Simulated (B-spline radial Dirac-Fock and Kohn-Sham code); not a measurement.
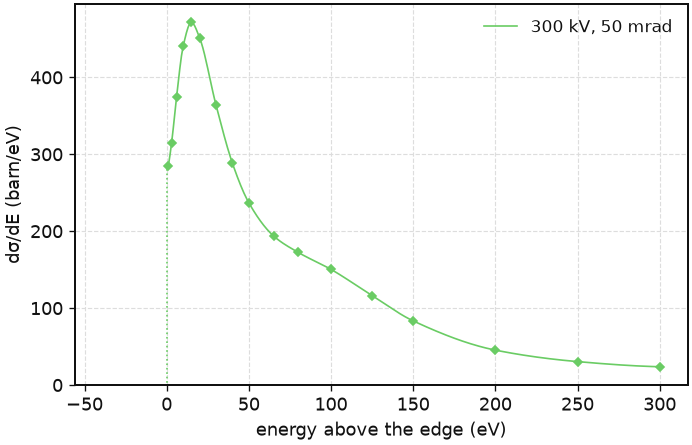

Energy-differential cross section of an inner-shell edge in electron energy loss, for the beam voltage and collection angle in the key. System: the einsteinium atom, O5 (5d5/2) edge at 133.8 eV (a computed orbital energy). Level of theory: the first Born approximation on oscillator strengths in a Dirac–Hartree–Slater potential with a Latter tail, continuum alone (no white lines or fine structure); calculated with a B-spline radial atomic code.

**What shape has the edge at 300 kV, 50 mrad?**

A delayed maximum about 15 eV above the edge; the outgoing f wave must pass a centrifugal barrier.

**What partial cross section goes with a 100 eV window at 300 kV, 50 mrad?**

27300 barn.
